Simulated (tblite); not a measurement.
# CH₄BrClGaN: frequency calculation

System: CH₄BrClGaN.
Method: GFN2-xTB harmonic vibrations, gas phase (tblite 0.8.0).

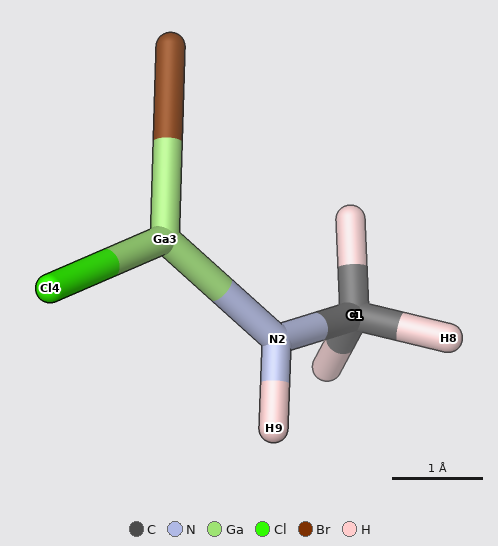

*The structure as given in the input (stick view, seen at a tilt; atoms are numbered from 1 in the order of the input). Sticks mark near contacts.*

Bond lengths as drawn: Br–Ga 2.28 Å, Cl–Ga 2.08 Å, C–H 1.09 Å, C–N 1.46 Å, Ga–N 1.84 Å and H–N 1.01 Å.

Input file
```
{"job": {"kind": "ir", "xc": "GFN2-xTB", "basis": "xTB"}, "charge": 0, "multiplicity": 1}
C     -1.190193    -0.633790     0.019843
N     -0.290019     0.495613    -0.213207
Ga     1.490447     0.624673     0.220299
Cl     2.701639     2.233122    -0.295406
Br     2.253438    -1.077202     1.525493
H     -0.704435    -1.349488     0.687963
H     -1.446716    -1.149173    -0.910777
H     -2.111461    -0.291469     0.499681
H     -0.675576     1.159702    -0.875291
```

The first line tells a small driver script what to run in tblite; the rest is the geometry in Å.

Command:
```bash
OMP_NUM_THREADS=1 python <driver script> task.json out
```

What the program printed
```
mode    cm-1     km/mol
  1      70.8     20.25
  2      84.8      4.63
  3      92.5      8.39
  4      95.3      8.94
  5     140.2      1.32
  6     251.7     26.82
  7     273.4      4.13
  8     370.7     40.66
  9     398.5     60.55
 10     534.9     53.33
 11    1019.4     48.41
 12    1073.0     33.22
 13    1099.5      5.07
 14    1280.5     18.89
 15    1417.4      0.78
 16    1468.7      4.00
 17    1485.8      9.85
 18    2932.2     33.21
 19    2950.8     52.39
 20    2967.5     18.47
 21    3352.4      1.77
ZPE 139.724  H(298)-E 164.380  G(298)-E 47.552 kJ/mol  S 391.84 J/(mol K)
```

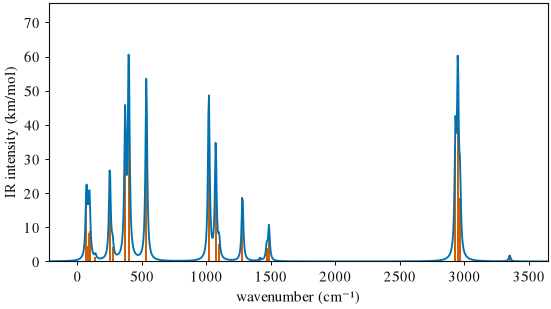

*Harmonic infrared spectrum, unscaled: sticks (degenerate modes added up, dark ones marked on the axis) with a Lorentzian envelope of 16 cm⁻¹ full width, scaled to the tallest stick.*

21 modes from 71 to 3352 cm⁻¹, none imaginary. The strongest line is at 398 cm⁻¹ (61 km/mol).

Key numbers

| quantity | value |
| --- | --- |
| outcome | converged |
| total energy | −464.3396 eV |
| zero-point energy | 33.3950 kcal/mol |
| hardware | 1 CPU thread, shared host |
| peak memory | 0.19 GiB |

Cost: the GFN2-xTB harmonic vibrations run behind this (9 atoms in its input) took 0.17 s of wall time on one thread of AMD EPYC 9R45. The machine was shared with other jobs.
